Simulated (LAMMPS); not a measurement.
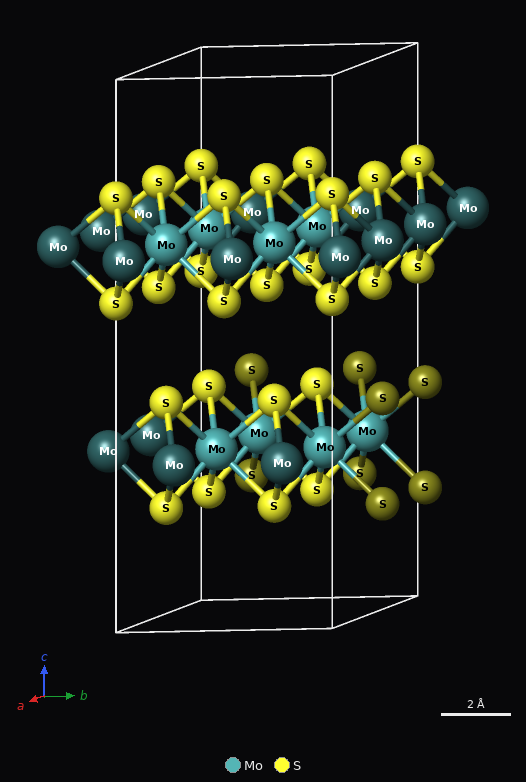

*The input geometry (ball-and-stick view of the 2 × 2 repeat of the cell, with the vacuum cut short, seen slightly off an axis; neighbours outside the cell are drawn fainter). An atom can appear more than once, as a periodic image.*

**Run report: MoS2, geometry relaxation (part 1 of 2)**

- system: MoS2 (slab, 6 atoms in the cell)
- method: classical potential MoS.rebomos (style rebomos) (LAMMPS 22 Jul 2025 update 4)

The geometry comes from this level: r2scan-rvv10.

### What the program printed
```
using 1 OpenMP thread(s) per MPI task
Reading data file ...
  triclinic box = (0 0 0) to (3.1733524 2.7482038 43.380036) with tilt (-1.5866762 0 -0)
WARNING: Triclinic box skew is large. LAMMPS will run inefficiently. (src/src/domain.cpp:221)
  1 by 1 by 1 MPI processor grid
  reading atoms ...
  6 atoms
  read_data CPU = 0.000 seconds
Neighbor list info ...
  max neighbors/atom: 2000, page size: 100000
  master list distance cutoff = 13.4
  ghost atom cutoff = 13.4
  binsize = 6.7, bins = 1 1 7
  1 neighbor lists, perpetual/occasional/extra = 1 0 0
  (1) pair rebomos, perpetual
      attributes: full, newton on, ghost
      pair build: full/bin/ghost
      stencil: full/ghost/bin/3d
      bin: standard
Setting up cg style minimization ...
  Unit style    : metal
  Current step  : 0
WARNING: Energy due to 6 extra global DOFs will be included in minimizer energies
 (src/src/min.cpp:222)
Per MPI rank memory allocation (min/avg/max) = 5.244 | 5.244 | 5.244 Mbytes
   Step         PotEng         Press           Pxx            Pyy            Pzz            Pyz            Pxz            Pxy           Volume          Fmax
         0  -42.87474693 18523.12016394 8293.54019272 8293.53993737 38982.28036174 -0.00000018 0.00000000 -0.00000000 378.31811190 1.55673922
        10  -43.01874909 5450.54561689 -457.58341399 -457.65393015 17266.87419480 -0.00049290 -0.19944724 202.57275223 380.82409966 0.70298641
        20  -43.06725013 135.57678635 58.89659358 79.96974108 267.86402439 0.01867121 0.67509566 -189.28840050 376.82839708 0.04574300
        30  -43.07204256 -75.07986366 122.01691069 45.42446239 -392.68096406 -0.09000117 -0.04781875 -3.09834053 376.65760376 0.01131534
        40  -43.07229788 -68.71122200 -67.36060892 36.73549295 -175.50855003 0.12899965 -0.30106063 -62.44603894 376.77840935 0.00591532
        50  -43.07232620 -59.52273364 24.47971326 16.34857512 -219.39648931 -0.00899174 0.09452119 44.92180108 376.73925169 0.00314098
        60  -43.07238468 -66.81336785 25.27118897 -42.21195579 -183.49933672 -0.09434464 -0.61928919 9.14617720 376.76823968 0.00303886
        70  -43.07240085 -46.13991174 -6.40060239 4.09852024 -136.11765306 0.01835170 0.68053133 -36.52922162 376.77145404 0.00181327
        80  -43.07243906 -8.49096451 -20.37122590 19.18708937 -24.28875699 0.01879055 -5.14953194 18.95942168 376.79164327 0.00153519
        90  -43.07244057 -17.99801584 13.54871282 -20.18412254 -47.35863779 -0.01558124 4.44531443 8.58601076 376.78882794 0.00076201
       100  -43.07244187 -21.76880123 11.11115918 -13.70391850 -62.71364437 -0.06344321 -3.89180652 -21.49983798 376.78367066 0.00152591
       110  -43.07244319 -7.00234410 -4.30297347 6.82879461 -23.53285345 0.01328173 -0.35039945 -4.15182580 376.78959270 0.00043735
       120  -43.07244364 -7.12479983 0.97740964 0.05535918 -22.40716832 0.00587281 0.99332260 1.28834157 376.79031931 0.00028956
       130  -43.07244471 -2.03462338 2.23570862 -1.70526702 -6.63431173 -0.02010389 -1.99032397 -0.37334141 376.79330868 0.00011558
       140  -43.07244473 -1.89275547 -1.69981569 1.28689961 -5.26535032 0.01100124 0.92992590 -1.35034714 376.79396291 0.00007891
       150  -43.07244475 0.58723856 -0.23046080 1.51663104 0.47554542 0.00361034 0.14435328 2.25535616 376.79443492 0.00019572
       160  -43.07244476 -0.72630524 1.36559464 -1.25766956 -2.28684081 -0.00429270 -0.06871993 0.52224743 376.79431469 0.00005936
       170  -43.07244477 -1.31445439 -1.25827502 -0.00171141 -2.68337673 0.00198069 0.02660165 -0.92298395 376.79477646 0.00004303
       180  -43.07244478 -0.39646638 -0.24788142 0.11418373 -1.05570145 0.00177923 0.17351620 0.17088826 376.79461546 0.00001498
       190  -43.07244478 -0.29279392 0.16648470 -0.24361561 -0.80125087 -0.00007746 0.07138545 0.25807993 376.79464138 0.00001302
       200  -43.07244478 -0.21267907 0.07781099 -0.03137676 -0.68447143 -0.00366554 -0.48001477 -0.29466803 376.79460499 0.00002724
       210  -43.07244478 -0.16392251 -0.12923082 0.14094140 -0.50347811 0.00092443 0.07433147 0.06864788 376.79465539 0.00000762
       220  -43.07244478 -0.11725035 0.28473883 -0.15311033 -0.48337955 -0.00387819 -0.44467848 0.06058856 376.79460430 0.00001945
       230  -43.07244478 -0.07085029 -0.03367696 0.01133217 -0.19020607 -0.00002305 -0.01097171 -0.03781556 376.79472654 0.00000271
       240  -43.07244478 -0.05032524 -0.00090828 -0.00978542 -0.14028200 0.00007719 0.01338294 0.00173504 376.79473145 0.00000246
       250  -43.07244478 0.01025028 -0.02324879 0.05356426 0.00043537 -0.00017410 -0.03830215 -0.00140490 376.79474004 0.00000175
       259  -43.07244478 -0.00529497 -0.00102995 0.00076282 -0.01561777 -0.00001031 -0.00092880 0.00251814 376.79474912 0.00000021
Loop time of 0.0670909 on 1 procs for 259 steps with 6 atoms

95.2% CPU use with 1 MPI tasks x 1 OpenMP threads

Minimization stats:
  Stopping criterion = force tolerance
  Energy initial, next-to-last, final =
     -42.8747469299281  -43.0724447800932  -43.0724447800932
  Force two-norm initial, final = 4.1254951 9.2508918e-07
  Force max component initial, final = 1.9583338 6.8520261e-07
  Final line search alpha, max atom move = 1 6.8520261e-07
  Iterations, force evaluations = 259 499

MPI task timing breakdown:
Section |  min time  |  avg time  |  max time  |%varavg| %total
---------------------------------------------------------------
Pair    | 0.058373   | 0.058373   | 0.058373   |   0.0 | 87.01
Neigh   | 0          | 0          | 0          |   0.0 |  0.00
Comm    | 0.0017627  | 0.0017627  | 0.0017627  |   0.0 |  2.63
Output  | 0.0013303  | 0.0013303  | 0.0013303  |   0.0 |  1.98
Modify  | 0          | 0          | 0          |   0.0 |  0.00
Other   |            | 0.005625   |            |       |  8.38

Nlocal:              6 ave           6 max           6 min
Histogram: 1 0 0 0 0 0 0 0 0 0
Nghost:           1041 ave        1041 max        1041 min
Histogram: 1 0 0 0 0 0 0 0 0 0
Neighs:              0 ave           0 max           0 min
Histogram: 1 0 0 0 0 0 0 0 0 0
FullNghs:         2006 ave        2006 max        2006 min
Histogram: 1 0 0 0 0 0 0 0 0 0

Total # of neighbors = 2006
Ave neighs/atom = 334.33333
Neighbor list builds = 0
Dangerous builds = 0
Setting up cg style minimization ...
  Unit style    : metal
  Current step  : 259
WARNING: Energy due to 6 extra global DOFs will be included in minimizer energies
 (src/src/min.cpp:222)
Per MPI rank memory allocation (min/avg/max) = 6.494 | 6.494 | 6.494 Mbytes
   Step         PotEng         Press           Pxx            Pyy            Pzz            Pyz            Pxz            Pxy           Volume          Fmax
       259  -43.07244478 -0.00529497 -0.00102995 0.00076282 -0.01561777 -0.00001031 -0.00092880 0.00251813 376.79474912 0.00000021
       260  -43.07244478 -0.00479968 0.00141293 -0.00061342 -0.01519853 -0.00001458 -0.00074792 -0.00057325 376.79474878 0.00000020
Loop time of 0.000486069 on 1 procs for 1 steps with 6 atoms

100.0% CPU use with 1 MPI tasks x 1 OpenMP threads

Minimization stats:
  Stopping criterion = force tolerance
  Energy initial, next-to-last, final =
     -43.0724447800933  -43.0724447800933  -43.0724447800933
  Force two-norm initial, final = 9.2386798e-07 6.2958335e-07
  Force max component initial, final = 6.838216e-07 3.3228742e-07
  Final line search alpha, max atom move = 1 3.3228742e-07
  Iterations, force evaluations = 1 2

MPI task timing breakdown:
Section |  min time  |  avg time  |  max time  |%varavg| %total
---------------------------------------------------------------
Pair    | 0.0003723  | 0.0003723  | 0.0003723  |   0.0 | 76.59
Neigh   | 0          | 0          | 0          |   0.0 |  0.00
Comm    | 1.2415e-05 | 1.2415e-05 | 1.2415e-05 |   0.0 |  2.55
Output  | 0          | 0          | 0          |   0.0 |  0.00
Modify  | 0          | 0          | 0          |   0.0 |  0.00
Other   |            | 0.0001014  |            |       | 20.85

Nlocal:              6 ave           6 max           6 min
Histogram: 1 0 0 0 0 0 0 0 0 0
Nghost:           1041 ave        1041 max        1041 min
Histogram: 1 0 0 0 0 0 0 0 0 0
Neighs:              0 ave           0 max           0 min
Histogram: 1 0 0 0 0 0 0 0 0 0
FullNghs:         2006 ave        2006 max        2006 min
Histogram: 1 0 0 0 0 0 0 0 0 0

Total # of neighbors = 2006
Ave neighs/atom = 334.33333
Neighbor list builds = 0
Dangerous builds = 0
WARNING: No fixes with time integration, atoms won't move
Setting up Verlet run ...
  Unit style    : metal
  Current step  : 260
  Time step     : 0.001
Per MPI rank memory allocation (min/avg/max) = 4.119 | 4.119 | 4.119 Mbytes
   Step         PotEng         Press           Pxx            Pyy            Pzz            Pyz            Pxz            Pxy           Volume          Fmax
       260  -43.07244478 -0.00479968 0.00141293 -0.00061342 -0.01519853 -0.00001458 -0.00074792 -0.00057325 376.79474878 0.00000020
Loop time of 1.428e-06 on 1 procs for 0 steps with 6 atoms

210.1% CPU use with 1 MPI tasks x 1 OpenMP threads

MPI task timing breakdown:
Section |  min time  |  avg time  |  max time  |%varavg| %total
---------------------------------------------------------------
Pair    | 0          | 0          | 0          |   0.0 |  0.00
Neigh   | 0          | 0          | 0          |   0.0 |  0.00
Comm    | 0          | 0          | 0          |   0.0 |  0.00
Output  | 0          | 0          | 0          |   0.0 |  0.00
Modify  | 0          | 0          | 0          |   0.0 |  0.00
Other   |            | 1.428e-06  |            |       |100.00

Nlocal:              6 ave           6 max           6 min
Histogram: 1 0 0 0 0 0 0 0 0 0
Nghost:           1041 ave        1041 max        1041 min
Histogram: 1 0 0 0 0 0 0 0 0 0
Neighs:              0 ave           0 max           0 min
Histogram: 1 0 0 0 0 0 0 0 0 0
FullNghs:         2006 ave        2006 max        2006 min
Histogram: 1 0 0 0 0 0 0 0 0 0

Total # of neighbors = 2006
Ave neighs/atom = 334.33333
Neighbor list builds = 0
Dangerous builds = 0
```

### Trajectory as extended XYZ (Å, eV, eV/Å), 28 frames, from step=0 to step=260
```
6
Lattice="3.1734 0.0000 0.0000 -1.5867 2.7482 0.0000 0.0000 0.0000 43.3800" Properties=species:S:1:pos:R:3:forces:R:3 step=0 energy=-42.87475 pressure_GPa=1.85
Mo    0.0000    1.8321   10.8918    0.0000   0.0000  -0.0060
S     1.5867    0.9161   12.4468    0.0000   0.0000   1.5567
S     1.5867    0.9161    9.3361    0.0000   0.0000  -1.5016
Mo    1.5867    0.9161   17.1086    0.0000   0.0000  -0.0174
S     0.0000    0.0000   18.6637    0.0000   0.0000   1.5123
S     0.0000    0.0000   15.5530    0.0000   0.0000  -1.5440
6
Lattice="3.1838 0.0000 0.0000 -1.5936 2.7573 0.0000 0.0000 0.0000 43.3800" Properties=species:S:1:pos:R:3:forces:R:3 step=10 energy=-43.01875 pressure_GPa=0.55
Mo   -0.0065    1.8337   10.8920    0.0119   0.0000   0.0126
S     1.5862    0.9146   12.4788   -0.0059   0.0000   0.7030
S     1.5862    0.9146    9.3053   -0.0059   0.0000  -0.6733
Mo    1.5860    0.9146   17.1081    0.0119   0.0000  -0.0151
S    -0.0052   -0.0045   18.6947   -0.0059   0.0000   0.6742
S    -0.0052   -0.0045   15.5212   -0.0060   0.0000  -0.7013
6
Lattice="3.1672 0.0000 0.0000 -1.5820 2.7427 0.0000 0.0000 0.0000 43.3800" Properties=species:S:1:pos:R:3:forces:R:3 step=20 energy=-43.06725 pressure_GPa=0.01
Mo    0.0043    1.8312   10.8998   -0.0105  -0.0005   0.0112
S     1.5871    0.9170   12.5198    0.0052   0.0002   0.0457
S     1.5871    0.9170    9.2800    0.0053   0.0002  -0.0284
Mo    1.5873    0.9170   17.1002   -0.0105  -0.0005  -0.0111
S     0.0030    0.0027   18.7201    0.0053   0.0002   0.0283
S     0.0030    0.0027   15.4802    0.0053   0.0002  -0.0457
6
Lattice="3.1662 0.0000 0.0000 -1.5831 2.7423 0.0000 0.0000 0.0000 43.3800" Properties=species:S:1:pos:R:3:forces:R:3 step=30 energy=-43.07204 pressure_GPa=-0.01
Mo    0.0036    1.8311   10.9325   -0.0019   0.0017  -0.0075
S     1.5866    0.9171   12.5535    0.0009  -0.0008   0.0112
S     1.5866    0.9171    9.3105    0.0009  -0.0008   0.0113
Mo    1.5867    0.9170   17.0675   -0.0020   0.0017   0.0073
S     0.0036    0.0029   18.6895    0.0010  -0.0008  -0.0112
S     0.0036    0.0029   15.4465    0.0010  -0.0009  -0.0111
6
Lattice="3.1672 0.0000 0.0000 -1.5830 2.7424 0.0000 0.0000 0.0000 43.3800" Properties=species:S:1:pos:R:3:forces:R:3 step=40 energy=-43.07230 pressure_GPa=-0.01
Mo    0.0035    1.8312   10.9426   -0.0026  -0.0024   0.0059
S     1.5869    0.9170   12.5636    0.0013   0.0012   0.0042
S     1.5869    0.9170    9.3214    0.0013   0.0012  -0.0008
Mo    1.5869    0.9171   17.0574   -0.0026  -0.0024  -0.0059
S     0.0031    0.0029   18.6786    0.0013   0.0012   0.0007
S     0.0031    0.0029   15.4364    0.0014   0.0012  -0.0042
6
Lattice="3.1667 0.0000 0.0000 -1.5837 2.7425 0.0000 0.0000 0.0000 43.3800" Properties=species:S:1:pos:R:3:forces:R:3 step=50 energy=-43.07233 pressure_GPa=-0.01
Mo    0.0030    1.8312   10.9441    0.0022   0.0002   0.0022
S     1.5866    0.9170   12.5651   -0.0011  -0.0001   0.0031
S     1.5866    0.9170    9.3227   -0.0011  -0.0001   0.0031
Mo    1.5865    0.9170   17.0559    0.0022   0.0002  -0.0022
S     0.0033    0.0029   18.6773   -0.0011  -0.0001  -0.0031
S     0.0033    0.0029   15.4349   -0.0011  -0.0001  -0.0031
6
Lattice="3.1667 0.0000 0.0000 -1.5834 2.7427 0.0000 0.0000 0.0000 43.3800" Properties=species:S:1:pos:R:3:forces:R:3 step=60 energy=-43.07238 pressure_GPa=-0.01
Mo    0.0033    1.8312   10.9481    0.0008   0.0015   0.0019
S     1.5867    0.9170   12.5691   -0.0004  -0.0008   0.0012
S     1.5867    0.9170    9.3267   -0.0004  -0.0008   0.0030
Mo    1.5866    0.9170   17.0519    0.0008   0.0015  -0.0019
S     0.0034    0.0027   18.6733   -0.0004  -0.0008  -0.0030
S     0.0033    0.0027   15.4309   -0.0004  -0.0008  -0.0012
6
Lattice="3.1669 0.0000 0.0000 -1.5831 2.7426 0.0000 0.0000 0.0000 43.3800" Properties=species:S:1:pos:R:3:forces:R:3 step=70 energy=-43.07240 pressure_GPa=-0.00
Mo    0.0035    1.8312   10.9495   -0.0016  -0.0002   0.0018
S     1.5868    0.9170   12.5704    0.0008   0.0001   0.0017
S     1.5868    0.9170    9.3282    0.0008   0.0001   0.0017
Mo    1.5868    0.9170   17.0505   -0.0016  -0.0002  -0.0018
S     0.0032    0.0028   18.6718    0.0008   0.0001  -0.0017
S     0.0032    0.0028   15.4296    0.0008   0.0001  -0.0017
```

Time and hardware: the LAMMPS run behind this (6 atoms in its input) needed 0.19 s of wall time on one thread of Arm Neoverse V1. Launch command: `lmp -in in.lmp -log none -nocite`. The machine was shared with other jobs.
